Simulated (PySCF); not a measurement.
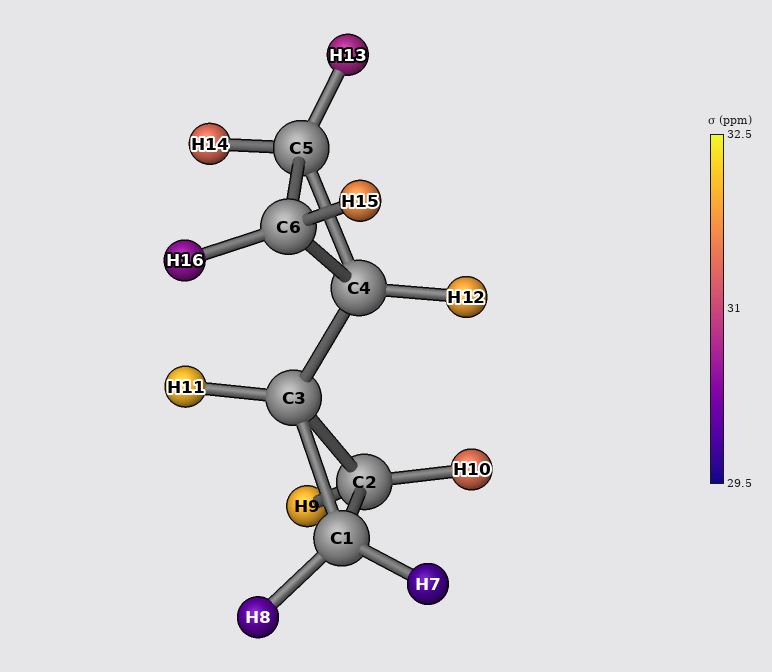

Atoms are coloured by their isotropic NMR shieldings (H only, the others grey). Geometry: a frame of a GFN2-xTB molecular-dynamics simulation, not a minimum. Method: GIAO PBE0/pcSseg-1 NMR shielding, non-relativistic, gas phase (PySCF 2.14.0).

List the isotropic NMR shieldings of the H atoms.

```json
{"atom": "H7", "σ (ppm)": "29.90"}
{"atom": "H8", "σ (ppm)": "30.03"}
{"atom": "H9", "σ (ppm)": "32.03"}
{"atom": "H10", "σ (ppm)": "31.46"}
{"atom": "H11", "σ (ppm)": "32.08"}
{"atom": "H12", "σ (ppm)": "31.89"}
{"atom": "H13", "σ (ppm)": "30.70"}
{"atom": "H14", "σ (ppm)": "31.42"}
{"atom": "H15", "σ (ppm)": "31.68"}
{"atom": "H16", "σ (ppm)": "30.47"}
```

Time and hardware: the PBE0/pcSseg-1 NMR shielding run behind this (16 atoms in its input) took 42 s on one thread (processor not recorded).
